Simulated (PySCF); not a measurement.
Run report: C5H7N, NMR shielding calculation

System: C5H7N (1-methylpyrrole).
Method: GIAO KT2/pcSseg-1 NMR shielding, non-relativistic, IEF-PCM acetonitrile (PySCF 2.14.0).

The geometry comes from this level: GFN2-xTB, MD frame at 8400 fs, 600 K. Figures and captions count atoms from 1; the log counts them from 0 in places.

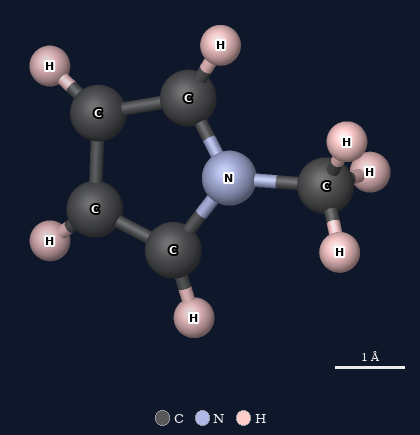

Fig. 1: The input geometry (ball-and-stick view, seen at a tilt).

Input:
```
{"job": {"kind": "nmr", "xc": "KT2", "basis": "pcSseg-1", "pop": false, "solvent": "acetonitrile"}, "charge": 0, "multiplicity": 1}
C     -3.980855    -1.733020    -1.699817
N     -4.540373    -1.890903    -0.372065
C     -4.314976    -1.015955     0.606146
C     -5.183189    -1.311594     1.705283
C     -5.983996    -2.383949     1.215703
C     -5.658555    -2.730217    -0.044068
H     -4.517830    -0.918913    -2.307899
H     -4.015207    -2.677854    -2.219110
H     -2.842370    -1.570523    -1.676481
H     -3.341339    -0.548487     0.502855
H     -5.361454    -0.766810     2.592384
H     -6.923229    -2.615350     1.600313
H     -6.238476    -3.325492    -0.714434
```

The first line tells a small driver script what to run in PySCF; the rest is the geometry in Å.

Run on 1 CPU thread, shared host.

Run as:
```bash
OMP_NUM_THREADS=1 python <driver script> task.json out
```

What the program printed:
```
coarse grid: 10832 points
cycle   1  E = -253.7411103600  dE =  7.770e-01  |g| = 4.600e-01  |ddm| = 3.252e+00
cycle   2  E = -253.6514257650  dE =  8.968e-02  |g| = 7.347e-01  |ddm| = 1.114e+00
cycle   3  E = -253.7944577655  dE = -1.430e-01  |g| = 1.733e-01  |ddm| = 7.938e-01
cycle   4  E = -253.8019908391  dE = -7.533e-03  |g| = 3.447e-02  |ddm| = 1.723e-01
cycle   5  E = -253.8022411174  dE = -2.503e-04  |g| = 1.261e-02  |ddm| = 3.942e-02
cycle   6  E = -253.8022717026  dE = -3.059e-05  |g| = 4.817e-03  |ddm| = 1.139e-02
cycle   7  E = -253.8022772234  dE = -5.521e-06  |g| = 7.558e-04  |ddm| = 4.132e-03
final grid: 104640 points
cycle   8  E = -253.7915421860  dE = -2.052e-04  |g| = 1.246e-02  |ddm| = 5.826e-02
cycle   9  E = -253.7915085429  dE =  3.364e-05  |g| = 1.658e-02  |ddm| = 2.546e-02
cycle  10  E = -253.7915798730  dE = -7.133e-05  |g| = 3.582e-03  |ddm| = 1.673e-02
cycle  11  E = -253.7915828702  dE = -2.997e-06  |g| = 7.725e-04  |ddm| = 3.220e-03
cycle  12  E = -253.7915829953  dE = -1.251e-07  |g| = 2.415e-04  |ddm| = 7.622e-04
cycle  13  E = -253.7915830092  dE = -1.396e-08  |g| = 9.018e-05  |ddm| = 2.889e-04
cycle  14  E = -253.7915830114  dE = -2.152e-09  |g| = 2.031e-05  |ddm| = 8.997e-05
cycle  15  E = -253.7915830115  dE = -1.021e-10  |g| = 4.969e-06  |ddm| = 2.049e-05
```

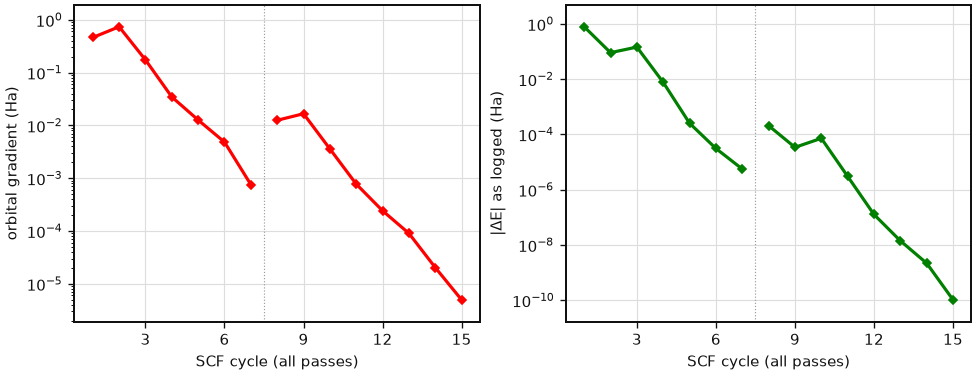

Fig. 2: Convergence of the self-consistent field: orbital gradient and size of the energy change against the SCF cycle. The dotted line marks the change from a coarse to the final integration grid. The first 7 cycles use a coarse grid, the final grid takes over at cycle 8, and the field converges after 15 cycles in all.

```
converged SCF energy = -253.7915830115

GIAO shielding tensors (ppm)
atom      isotropic    diamagn.    paramagn.     s11        s22        s33       span
  0 C      142.784     249.756    -106.972    118.939    124.938    184.475     65.536
  1 N       73.368     321.179    -247.811    -27.394     82.765    164.733    192.126
  2 C       61.832     258.513    -196.681     -4.328     54.100    135.724    140.052
  3 C       78.052     253.497    -175.445      9.373     71.094    153.687    144.314
  4 C       74.600     251.598    -176.998     -8.503     63.128    169.176    177.679
  5 C       60.475     241.413    -180.937    -12.522     72.297    121.651    134.173
  6 H       26.454      27.040      -0.586     22.741     23.140     33.481     10.740
  7 H       27.643      28.514      -0.871     23.047     26.967     32.914      9.866
  8 H       26.281      35.244      -8.963     21.968     24.994     31.880      9.912
  9 H       24.649      37.846     -13.196     21.182     25.516     27.250      6.069
 10 H       25.186      32.831      -7.645     23.173     25.559     26.826      3.653
 11 H       25.785      25.659       0.126     23.799     26.368     27.188      3.389
 12 H       24.265      24.043       0.222     21.815     24.810     26.169      4.354
```

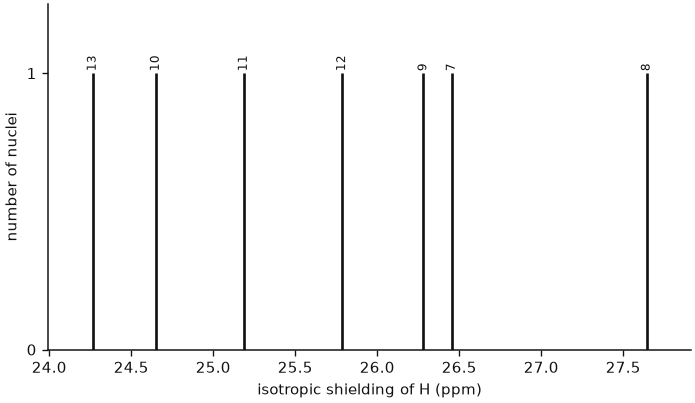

Fig. 3: Isotropic shieldings of the hydrogen nuclei in this fixed geometry, labelled by atom number; shielding grows to the right, so chemical shift grows to the left. The least shielded is H13 (24.3 ppm), the most shielded H8 (27.6 ppm).

Key numbers:

```tsv
quantity	value
outcome	converged
total energy	−253.791583 hartree
HOMO	−5.17 eV
LUMO	−0.49 eV
dipole moment	2.94 D
isotropic shielding, C	60.5 to 142.8 ppm
isotropic shielding, N	73.4 ppm
isotropic shielding, H	24.3 to 27.6 ppm
wall time	11 s
peak memory	0.65 GiB
```

Hardware: one thread of Arm Neoverse V1. The machine was shared with other jobs.
